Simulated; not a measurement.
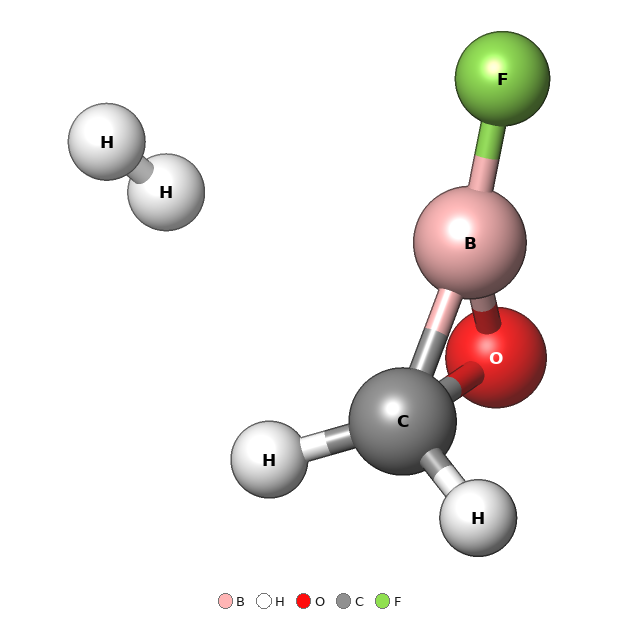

A ball-and-stick model of a molecule.

The geometry was computed by an optimisation with PBE0-D4/def2-TZVP. No frequency run is at hand to confirm it as a minimum.

Identify the structure.

It has 8 atoms: 1 carbon, 4 hydrogen, 1 boron, 1 fluorine and 1 oxygen (CH₄BFO). Judged by distances it falls into 2 fragments: CH2BFO, H2. This geometry has C1 symmetry.

The PBE0-D4/def2-TZVP run behind this (8 atoms in its input) took 58 s of wall time on 2 threads of Intel Xeon Platinum 8488C. The host was shared, and the program was a development build.
